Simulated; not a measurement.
# Na2CdS2: a trial structure relaxed, part 2 of 3

Where does Na2CdS2 go from the start given, Rb2PdC2 type (P-3m1, No. 164)?

DFT PBE, scalar-relativistic, plane waves, PAW.

## Step 4: Relaxing cell and atoms

Contents of input.yaml:

```yaml
crystal:
  lattice:
    - [4.7273202435, 0.0, 0.0]
    - [-2.3636601217, 4.0939794227, 0.0]
    - [0.0, 0.0, 8.3439569882]
  atoms:
    - { symbol: Na, position: [0.3333333333, 0.6666666667, 0.321487446] }
    - { symbol: Na, position: [0.6666666667, 0.3333333333, 0.678512554] }
    - { symbol: Cd, position: [0.0, 0.0, 0.0] }
    - { symbol: S, position: [0.0, 0.0, 0.2795790253] }
    - { symbol: S, position: [0.0, 0.0, 0.7204209747] }
basis:
  ecutwfc: 420
kpoints:
  mp_grid: { grid: [6, 6, 4] }
hamiltonian:
  xc: pbe
scf:
  occupations: { method: gaussian, width: 0.02 }
output:
  forces: true
  stress: true
  eigenvalues: true
relax:
  adjacent_minimum: "off"
  f_tol: 0.01
  max_steps: 80
  cell: { stress_tol: 0.05 }
```

Run with:

```
$ dft run input.yaml --threads 1 --pin off --max-ram 2560MiB --backend cpu --events-out ev --progress --plain --runs-dir out
```

Standard output:

```text
Warning: RAYON_NUM_THREADS=1 ignored (pool sized by the plan → 1); use --threads N
Engine: dft, aarch64-unknown-linux-gnu
Pseudopotentials: kind: paw
Pseudopotential: Na, paw, valence charge 9, recommended cutoff 420 eV (normal), Na.paw
Pseudopotential: Cd, paw, valence charge 20, recommended cutoff 420 eV (normal), Cd.paw
Pseudopotential: S, paw, valence charge 6, recommended cutoff 420 eV (normal), S.paw
Functional definition: PBE
  parameter kappa = 0.804
  parameter beta = 0.06672455060314922
  exchange = pbe_x(kappa = kappa, mu = beta*pi^2/3)
  correlation = pbe_c(beta = beta)
Crystal: 5 atoms, lattice volume = 161.485 Å³
Basis set: ecut = 420 eV, 3117 PW (Γ), exchange–correlation on 64×64×120 points (8 copies of the dense FFT grid, shifted against one another)
Bands: 30, of which v1, the nominal top of the filled ones, is band 25 counted from 1 (24 counted from 0)
Symmetry: 12 space group operations
Space group: P-3m1 (ITA 164), of the structure as read, at distance tolerance 5.4e-5 Å
k-points: 24 of 144
Non-local potential: Na, projectors of the file, l = 0: 3, l = 1: 2, l = 2: 1
Non-local potential: Cd, projectors of the file, l = 0: 3, l = 1: 2, l = 2: 2, l = 3: 1
Non-local potential: S, projectors of the file, l = 0: 2, l = 1: 2, l = 2: 2
PAW form: soft (Blöchl's): semilocal exchange-correlation on the pseudo side does not see the compensation charge
PAW one-centre angular grid: Na, 110 points (default); XC on 64 Gauss nodes
PAW one-centre angular grid: Cd, 590 points (default); XC on 64 Gauss nodes
PAW one-centre angular grid: S, 110 points (default); XC on 64 Gauss nodes
Initial density: superposition of atomic densities (neutral atoms: chi_scale 0, normalization atom), corrected by the library's trained network
Initial wavefunctions: pseudopotential atomic-orbital guess
Functional: x = pbe(κ = 0.804, μ = 0.2195149727645171), c = pbe(β = 0.06672455060314922)
SCF iter   1: F=—  HF=-13035.163096 eV  |F-HF|=—  |Δ(HF+E_count)|=         —  Δρ=8.83e-4  dr2=2.33e-3  ethr=1.77e-3  ⟨swp⟩=6.3  Hψ=3026  notcnv=0
preconditioner: auto → Resta (q_TF=auto, 2.244 Å⁻¹)  ε∞=3.3  [insulator: Δε(μ)=1.803 eV  Ē_g=9.787 eV  σ=0.020 eV  W_gap=1.00  n_scr=34 (ndim 8)  ℏωp=14.9 eV  f_vac=0.262  D(μ)=0.00/eV (n_scr^D=0)  ε∞_Penn≈3.3]
SCF iter   2: F=—  HF=-13035.165055 eV  |F-HF|=—  |Δ(HF+E_count)|=   1.96e-3  Δρ=5.28e-4  dr2=8.20e-4  ethr=4.66e-6  ⟨swp⟩=2.0  Hψ=1313  notcnv=0  defer=20
SCF iter   3: F=—  HF=-13035.165357 eV  |F-HF|=—  |Δ(HF+E_count)|=   3.02e-4  Δρ=2.46e-4  dr2=2.06e-4  ethr=1.64e-6  ⟨swp⟩=2.0  Hψ=925  notcnv=0  defer=22
SCF iter   4: F=—  HF=-13035.165537 eV  |F-HF|=—  |Δ(HF+E_count)|=   1.80e-4  Δρ=9.10e-5  dr2=2.34e-5  ethr=4.11e-7  ⟨swp⟩=2.0  Hψ=927  notcnv=0  defer=22
SCF iter   5: F=—  HF=-13035.165406 eV  |F-HF|=—  |Δ(HF+E_count)|=   1.31e-4  Δρ=5.45e-5  dr2=5.24e-6  ethr=4.68e-8  ⟨swp⟩=2.0  Hψ=1272  notcnv=0  defer=22
SCF iter   6: F=—  HF=-13035.165407 eV  |F-HF|=—  |Δ(HF+E_count)|=   3.20e-7  Δρ=1.54e-5  dr2=4.54e-7  ethr=1.05e-8  ⟨swp⟩=2.0  Hψ=1251  notcnv=0  defer=22
SCF iter   7: F=-13035.165407 eV  HF=-13035.165407 eV  |F-HF|=2.66e-8  |Δ(HF+E_count)|=   4.81e-7  Δρ=2.38e-6  dr2=1.10e-8  ethr=2.00e-10  ⟨swp⟩=9.0  Hψ=3026  notcnv=0
SCF 1 converged in 7 iterations: F = -13035.165407 eV  dr2 = 1.10e-8
relax step   1: F+E_penalty+E_count = -13035.16540702 eV  Δ(F+E_penalty+E_count) = +0.000e0 eV  max|allowed force component| = 1.641e-2 eV/Å  Δτ_max = 0.0000 Å  P = +0.061 GPa  Ω = 161.485 Å³  (7 SCF iters, dr2 threshold 1.00e-7 eV, accepted)
Crystal: 5 atoms, lattice volume = 163.126 Å³
Basis set: ecut = 420 eV, 3143 PW (Γ), exchange–correlation on 64×64×120 points (8 copies of the dense FFT grid, shifted against one another)
Initial density: handed on by an earlier stage of this run
Initial wavefunctions: those handed on with the density
iter 1 solved again at ethr=1.71e-5 eV; its pass at ethr=3.10e-3 eV (dr2=8.54e-3 eV) is discarded
SCF iter   1: F=—  HF=-13035.170721 eV  |F-HF|=—  |Δ(HF+E_count)|=         —  Δρ=1.89e-3  dr2=8.24e-3  ethr=1.71e-5  ⟨swp⟩=2.0  Hψ=3585  notcnv=0
preconditioner: auto → Resta (q_TF=auto, 2.240 Å⁻¹)  ε∞=3.3  [insulator: Δε(μ)=1.819 eV  Ē_g=9.804 eV  σ=0.020 eV  W_gap=1.00  n_scr=36 (ndim 8)  ℏωp=14.8 eV  f_vac=0.268  D(μ)=0.00/eV (n_scr^D=0)  ε∞_Penn≈3.3]
SCF iter   2: F=—  HF=-13035.169033 eV  |F-HF|=—  |Δ(HF+E_count)|=   1.69e-3  Δρ=9.61e-4  dr2=1.37e-3  ethr=1.65e-5  ⟨swp⟩=2.1  Hψ=939  notcnv=0
SCF iter   3: F=—  HF=-13035.168703 eV  |F-HF|=—  |Δ(HF+E_count)|=   3.30e-4  Δρ=2.24e-4  dr2=1.11e-4  ethr=2.73e-6  ⟨swp⟩=2.1  Hψ=1281  notcnv=0
SCF iter   4: F=—  HF=-13035.168435 eV  |F-HF|=—  |Δ(HF+E_count)|=   2.68e-4  Δρ=5.78e-5  dr2=6.93e-6  ethr=2.22e-7  ⟨swp⟩=2.0  Hψ=1188  notcnv=0
SCF iter   5: F=—  HF=-13035.168437 eV  |F-HF|=—  |Δ(HF+E_count)|=   1.68e-6  Δρ=2.61e-5  dr2=9.95e-7  ethr=1.39e-8  ⟨swp⟩=2.0  Hψ=1259  notcnv=0
SCF iter   6: F=-13035.168437 eV  HF=-13035.168437 eV  |F-HF|=6.61e-8  |Δ(HF+E_count)|=   6.30e-7  Δρ=6.12e-6  dr2=8.07e-8  ethr=3.59e-10  ⟨swp⟩=6.0  Hψ=2885  notcnv=0
SCF 2 converged in 6 iterations: F = -13035.168437 eV  dr2 = 8.07e-8
relax step   2: F+E_penalty+E_count = -13035.16843742 eV  Δ(F+E_penalty+E_count) = -3.030e-3 eV  max|allowed force component| = 1.089e-2 eV/Å  Δτ_max = 0.0301 Å  P = +0.063 GPa  Ω = 163.126 Å³  energy of the carried Pulay correction = -1.250e-4 eV  (6 SCF iters, dr2 threshold 1.79e-7 eV, accepted)
Crystal: 5 atoms, lattice volume = 165.279 Å³
Basis set: ecut = 420 eV, 3251 PW (Γ), exchange–correlation on 64×64×120 points (8 copies of the dense FFT grid, shifted against one another)
iter 1 solved again at ethr=3.22e-5 eV; its pass at ethr=3.10e-3 eV (dr2=1.61e-2 eV) is discarded
SCF iter   1: F=—  HF=-13035.174217 eV  |F-HF|=—  |Δ(HF+E_count)|=         —  Δρ=2.56e-3  dr2=1.57e-2  ethr=3.22e-5  ⟨swp⟩=2.0  Hψ=3587  notcnv=0
preconditioner: auto → Resta (q_TF=auto, 2.235 Å⁻¹)  ε∞=3.3  [insulator: Δε(μ)=1.844 eV  Ē_g=9.806 eV  σ=0.020 eV  W_gap=1.00  n_scr=36 (ndim 8)  ℏωp=14.7 eV  f_vac=0.272  D(μ)=0.00/eV (n_scr^D=0)  ε∞_Penn≈3.3]
SCF iter   2: F=—  HF=-13035.170932 eV  |F-HF|=—  |Δ(HF+E_count)|=   3.28e-3  Δρ=1.29e-3  dr2=2.47e-3  ethr=3.14e-5  ⟨swp⟩=2.4  Hψ=962  notcnv=0
SCF iter   3: F=—  HF=-13035.170342 eV  |F-HF|=—  |Δ(HF+E_count)|=   5.91e-4  Δρ=3.15e-4  dr2=2.10e-4  ethr=4.93e-6  ⟨swp⟩=2.1  Hψ=1288  notcnv=0
SCF iter   4: F=—  HF=-13035.170327 eV  |F-HF|=—  |Δ(HF+E_count)|=   1.44e-5  Δρ=7.82e-5  dr2=1.26e-5  ethr=4.19e-7  ⟨swp⟩=2.0  Hψ=1270  notcnv=0
SCF iter   5: F=—  HF=-13035.170085 eV  |F-HF|=—  |Δ(HF+E_count)|=   2.42e-4  Δρ=3.46e-5  dr2=1.79e-6  ethr=2.52e-8  ⟨swp⟩=2.0  Hψ=1296  notcnv=0
SCF iter   6: F=—  HF=-13035.170087 eV  |F-HF|=—  |Δ(HF+E_count)|=   1.78e-6  Δρ=8.03e-6  dr2=1.54e-7  ethr=3.58e-9  ⟨swp⟩=2.0  Hψ=1276  notcnv=0
SCF iter   7: F=-13035.170087 eV  HF=-13035.170087 eV  |F-HF|=3.14e-8  |Δ(HF+E_count)|=   1.82e-7  Δρ=2.61e-6  dr2=1.33e-8  ethr=2.47e-10  ⟨swp⟩=5.5  Hψ=2779  notcnv=0
SCF 3 converged in 7 iterations: F = -13035.170087 eV  dr2 = 1.33e-8
relax step   3: F+E_penalty+E_count = -13035.17008743 eV  Δ(F+E_penalty+E_count) = -1.650e-3 eV  max|allowed force component| = 9.785e-3 eV/Å  Δτ_max = 0.0423 Å  P = +0.046 GPa  Ω = 165.279 Å³  energy of the carried Pulay correction = -2.871e-4 eV  (7 SCF iters, dr2 threshold 1.23e-7 eV, accepted)
[... 10 lines left out ...]
relax step   4: F+E_penalty+E_count = -13035.16994896 eV  Δ(F+E_penalty+E_count) = +1.385e-4 eV  max|allowed force component| = 1.675e-2 eV/Å  Δτ_max = 0.0081 Å  P = -0.033 GPa  Ω = 165.885 Å³  energy of the carried Pulay correction = -3.322e-4 eV  (6 SCF iters, dr2 threshold 3.02e-8 eV, rejected (line search))
[... 12 lines left out ...]
relax step   5: F+E_penalty+E_count = -13035.17017622 eV  Δ(F+E_penalty+E_count) = -8.879e-5 eV  max|allowed force component| = 1.993e-3 eV/Å  Δτ_max = 0.0027 Å  P = +0.016 GPa  Ω = 165.602 Å³  energy of the carried Pulay correction = -3.111e-4 eV  (8 SCF iters, accepted)
[... 13 lines left out ...]
relax step   6: F+E_penalty+E_count = -13035.17030968 eV  Δ(F+E_penalty+E_count) = -1.335e-4 eV  max|allowed force component| = 1.261e-3 eV/Å  Δτ_max = 0.0192 Å  P = +0.001 GPa  Ω = 166.765 Å³  energy of the carried Pulay correction = -3.977e-4 eV  (9 SCF iters, accepted)
Initial wavefunctions: pseudopotential atomic-orbital guess (no wavefunctions were taken with the density)
iter 1 solved again at ethr=7.21e-7 eV; its pass at ethr=3.10e-3 eV (dr2=3.60e-4 eV) is discarded
SCF iter   1: F=—  HF=-13035.161844 eV  |F-HF|=—  |Δ(HF+E_count)|=         —  Δρ=2.44e-4  dr2=8.33e-6  ethr=7.21e-7  ⟨swp⟩=3.0  Hψ=4770  notcnv=0
preconditioner: auto → Resta (q_TF=auto, 2.232 Å⁻¹)  ε∞=3.3  [insulator: Δε(μ)=1.841 eV  Ē_g=9.774 eV  σ=0.020 eV  W_gap=1.00  n_scr=36 (ndim 8)  ℏωp=14.7 eV  f_vac=0.277  D(μ)=0.00/eV (n_scr^D=0)  ε∞_Penn≈3.3]
SCF iter   2: F=—  HF=-13035.168426 eV  |F-HF|=—  |Δ(HF+E_count)|=   6.58e-3  Δρ=1.23e-4  dr2=1.88e-6  ethr=1.67e-8  ⟨swp⟩=2.1  Hψ=1337  notcnv=0
SCF iter   3: F=—  HF=-13035.170069 eV  |F-HF|=—  |Δ(HF+E_count)|=   1.64e-3  Δρ=6.65e-5  dr2=6.07e-7  ethr=3.75e-9  ⟨swp⟩=2.1  Hψ=1273  notcnv=0
SCF iter   4: F=—  HF=-13035.170715 eV  |F-HF|=—  |Δ(HF+E_count)|=   6.46e-4  Δρ=9.55e-6  dr2=5.15e-8  ethr=1.21e-9  ⟨swp⟩=2.0  Hψ=1266  notcnv=0
SCF iter   5: F=—  HF=-13035.170727 eV  |F-HF|=—  |Δ(HF+E_count)|=   1.13e-5  Δρ=2.61e-6  dr2=1.80e-8  ethr=1.03e-10  ⟨swp⟩=2.0  Hψ=1179  notcnv=0
SCF iter   6: F=—  HF=-13035.170727 eV  |F-HF|=—  |Δ(HF+E_count)|=   2.53e-7  Δρ=1.13e-6  dr2=4.84e-9  ethr=3.60e-11  ⟨swp⟩=2.0  Hψ=1006  notcnv=0
SCF iter   7: F=—  HF=-13035.170727 eV  |F-HF|=—  |Δ(HF+E_count)|=   3.45e-9  Δρ=3.88e-7  dr2=8.10e-10  ethr=9.69e-12  ⟨swp⟩=2.0  Hψ=984  notcnv=0
SCF iter   8: F=-13035.170727 eV  HF=-13035.170727 eV  |F-HF|=5.82e-11  |Δ(HF+E_count)|=  5.48e-10  Δρ=5.41e-8  dr2=1.36e-11  ethr=1.00e-12  ⟨swp⟩=3.2  Hψ=2888  notcnv=0
SCF 7 converged in 8 iterations: F = -13035.170727 eV  dr2 = 1.36e-11
relax step   7: F+E_penalty+E_count = -13035.17072689 eV  Δ(F+E_penalty+E_count) = -4.172e-4 eV  max|allowed force component| = 1.250e-3 eV/Å  Δτ_max = 0.0000 Å  P = -0.001 GPa  Ω = 166.765 Å³  stress off target by 2.61e-3 GPa  SCF on the basis re-selected at this cell (its energy is not comparable with the rows above)  (8 SCF iters)
basis re-selected at this cell: Δ(F+E_penalty+E_count) = -4.172e-4 eV, ΔP = -0.002 GPa vs the last step (what re-selecting the basis moved, of the pressure what is left beyond the Pulay correction that the steps carried, after the strain that the cell walked since its last selection, with what the two solves' SCF thresholds leave and, on support functions, any second-order correction that the steps lacked; it is no measure of the basis error at this ecutwfc). This SCF's stress stands 2.61e-3 GPa from its target on what of the cell is left free (relax.cell.stress_tol is 5.00e-2 GPa) and its largest allowed force component is 1.25e-3 eV/Å (relax.f_tol is 1.00e-2 eV/Å): within both
SCF converged after 8 iterations
Free energy (F): -13035.170727 eV
Harris-Foulkes:  -13035.170727 eV  (|F-HF|=5.82e-11)
Internal energy: -13035.170727 eV  (E = F + TS)
E sigma→0 (E₀):  -13035.170727 eV
Fermi energy:    2.471797 eV
--- Per-component energies (eV) ---
  E_band       = -1104.737266
  E_kinetic    = 958.947749
  E_local      = -8203.182037  (includes V_loc(G=0)·N_el)
  E_nonlocal   = 319.341476
  E_hartree    = 3472.252008
  E_xc         = -449.020065
  E_vxc        = -496.542630  (∫ρ·V_xc dr)
  E_paw        = -5808.956835  (= ΣΔE_a)
  E_vpaw       = -627.805706  (= ΣTr[D̂ρ^β])
  E_aug_tail   = -0.000051  (compensation charges beyond the density's cutoff)
  E_ewald      = -3324.552973
  E_smearing   = -0.000000  (= −TS)
  E_closure    = -0.000000  (closes the sum)
  Σ components = -13035.170727   (vs F -13035.170727, Δ=0.00e0)
--- Forces (eV/Å), atoms counted from 1 ---
  atom   1  Na     0.00000000     0.00000000    -0.00125016
  atom   2  Na    -0.00000000    -0.00000000     0.00125016
  atom   3  Cd     0.00000000    -0.00000000     0.00000000
  atom   4  S     -0.00000000    -0.00000000    -0.00039200
  atom   5  S      0.00000000     0.00000000     0.00039200
  max |Σ_I F_I| component: 4.63e-18 eV/Å
--- Stress (GPa, compression-positive) ---
       -0.002606      -0.000000      -0.000000
       -0.000000      -0.002606      -0.000000
       -0.000000      -0.000000       0.001818
  P = ⅓ Tr σ = -0.0011 GPa (-0.011 kbar)
--- Band table (eV; the first three rows and the last of 24) ---
  k-point 0: bands = ["-100.0953", "-61.1709", "-61.1709", "-61.1135", "-48.9684", "-48.9683", "-20.9508", "-20.9475", "-20.8589", "-20.8589", "-20.8581", "-20.8581", "-9.6551", "-8.9484", "-6.0117", "-6.0117", "-5.9532", "-5.9532", "-5.8698", "-1.5059", "0.5037", "1.0738", "1.0738", "1.5538", "1.5538", "3.3897", "6.4122", "6.4220", "7.9264", "7.9264"]
  k-point 1: bands = ["-100.0953", "-61.1708", "-61.1708", "-61.1135", "-48.9684", "-48.9683", "-20.9508", "-20.9475", "-20.8589", "-20.8589", "-20.8581", "-20.8581", "-9.6299", "-8.9897", "-6.0118", "-6.0118", "-5.9532", "-5.9532", "-5.8388", "-1.3836", "0.1366", "1.1141", "1.1141", "1.5033", "1.5033", "3.8739", "5.6509", "7.1128", "8.0266", "8.0266"]
  k-point 2: bands = ["-100.0953", "-61.1708", "-61.1708", "-61.1135", "-48.9684", "-48.9683", "-20.9507", "-20.9476", "-20.8589", "-20.8589", "-20.8581", "-20.8581", "-9.6015", "-9.0340", "-6.0118", "-6.0118", "-5.9532", "-5.9532", "-5.8081", "-1.2000", "-0.2477", "1.1684", "1.1684", "1.4390", "1.4390", "4.6153", "4.9590", "7.4750", "8.1374", "8.1374"]
  k-point 23: bands = ["-100.0953", "-61.1709", "-61.1709", "-61.1135", "-48.9683", "-48.9683", "-20.9488", "-20.9488", "-20.8636", "-20.8622", "-20.8605", "-20.8605", "-9.5134", "-8.9089", "-6.0290", "-6.0290", "-5.9381", "-5.9381", "-5.7260", "-0.5822", "0.0128", "0.4322", "0.4322", "0.7557", "0.7557", "5.2148", "5.2148", "6.2709", "7.2086", "7.2086"]
--- Relaxed structure (6 steps of the walk, 5 accepted, 1 SCFs on fresh bases) ---
  F+E_penalty+E_count = -13035.17072689 eV   max|allowed force component| = 1.250e-3 eV/Å   (the final SCF, on the basis selected at the relaxed cell)
  cell:  # Å, volume = 166.7650 Å³
    - [4.725076648725775, -2.8853761863562303e-11, 1.0031422320178123e-32]
    - [-2.3625383243378995, 4.0920364126395885, -1.370317772534745e-32]
    - [1.770596279881117e-32, -1.770596279881117e-32, 8.624948897014576]
  atoms:
    - { symbol: Na, position: [0.33333333333333337, 0.6666666666666667, 0.31021995142899295] }
    - { symbol: Na, position: [0.6666666666666669, 0.33333333333333337, 0.689780048571007] }
    - { symbol: Cd, position: [-9.21801083841657e-35, -1.1917555077928032e-34, -4.158035518232052e-20] }
    - { symbol: S, position: [6.930822874300989e-34, 2.9621396765947908e-33, 0.2704756411118661] }
    - { symbol: S, position: [-6.764217007415643e-34, -2.6830179918763003e-33, 0.7295243588881338] }
```

Wall time 42 s (1 thread of Arm Neoverse V2, shared host); peak memory 0.43 GiB.

Relaxation path:

```csv
step,E - E(step 1) (eV/cell),largest force component (eV/Å),pressure (GPa),volume (Å³)
1,0.0000,0.0164,0.06,161.49
2,-0.0030,0.0109,0.06,163.13
3,-0.0047,0.0098,0.05,165.28
4,-0.0045,0.0168,-0.03,165.88
5,-0.0048,0.0020,0.02,165.60
6,-0.0049,0.0013,0.00,166.76
7,-0.0053,0.0013,0.00,166.76
```

Step 1 is the start. Step 7 repeats the geometry before it on a plane-wave basis chosen anew for that cell, so its energy need not be comparable with the rows above. Step 4 was tried and not accepted.

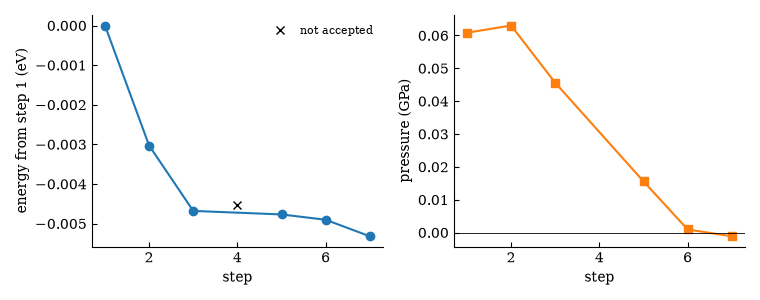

Energy and pressure along the relaxation.

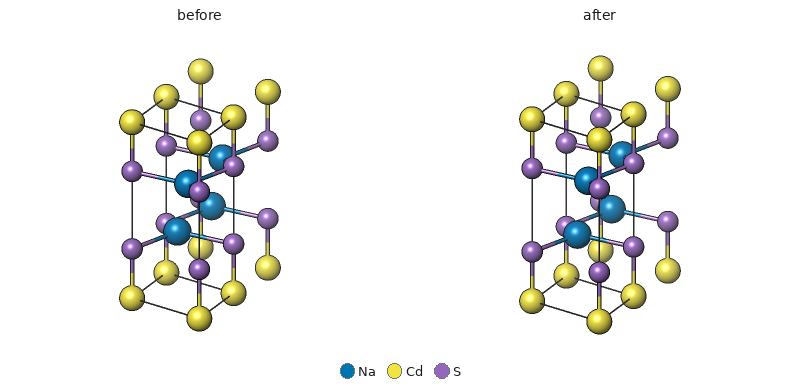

The structure before (left) and after (right) the relaxation, drawn at the same scale.

|  | before | after | change |
| --- | --- | --- | --- |
| a (Å) | 4.727 | 4.725 | 0.0 % |
| b (Å) | 4.727 | 4.725 | 0.0 % |
| c (Å) | 8.344 | 8.625 | +3.4 % |
| volume (Å³/atom) | 32.30 | 33.35 | +3.3 % |
| shortest distance (Å) | 2.333 | 2.333 | 0.0 % |
| space group (0.01 Å) | P-3m1 | P-3m1 | same |

Forces and stress were held to the start's 12 operations: a distortion of lower symmetry was not tested.

[end of part 2 of 3]
